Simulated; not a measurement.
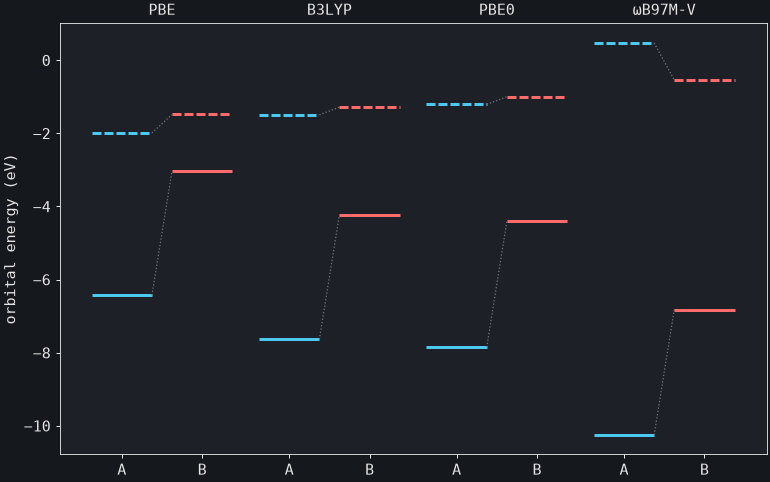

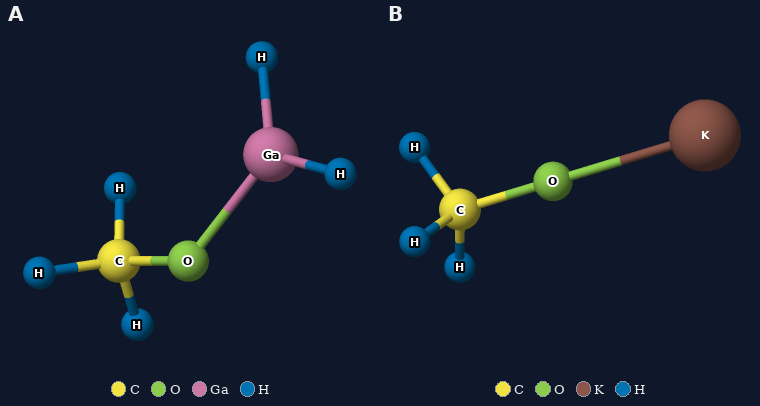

One change: A, CH₅GaO (SMILES C[O][GaH2]), becomes B, CH₃KO (SMILES C[O][K]). GaH₂ on O is replaced by K. HOMO (solid) and LUMO (dashed) computed in def2-TZVPP at PBE0-D4/def2-TZVP geometries, both minima by their frequencies, gas phase. Empty levels above zero depend strongly on the basis.

**What does the change do to HOMO and LUMO?**

PBE: the HOMO rises by 3.40 eV, the LUMO rises by 0.50 eV, and the separation goes from 4.44 to 1.55 eV. B3LYP: the HOMO rises by 3.41 eV, the LUMO rises by 0.21 eV, and the separation goes from 6.14 to 2.94 eV. PBE0: the HOMO rises by 3.44 eV, the LUMO rises by 0.21 eV, and the separation goes from 6.64 to 3.41 eV. ωB97M-V: the HOMO rises by 3.43 eV, the LUMO falls by 1.01 eV, and the separation goes from 10.72 to 6.28 eV.

**Do the functionals agree on the effect?**

Not on every direction; the HOMO shift lies between 3.40 and 3.44 eV and the LUMO shift between −1.01 and 0.50 eV, while the separations themselves differ by up to 6.3 eV between functionals.
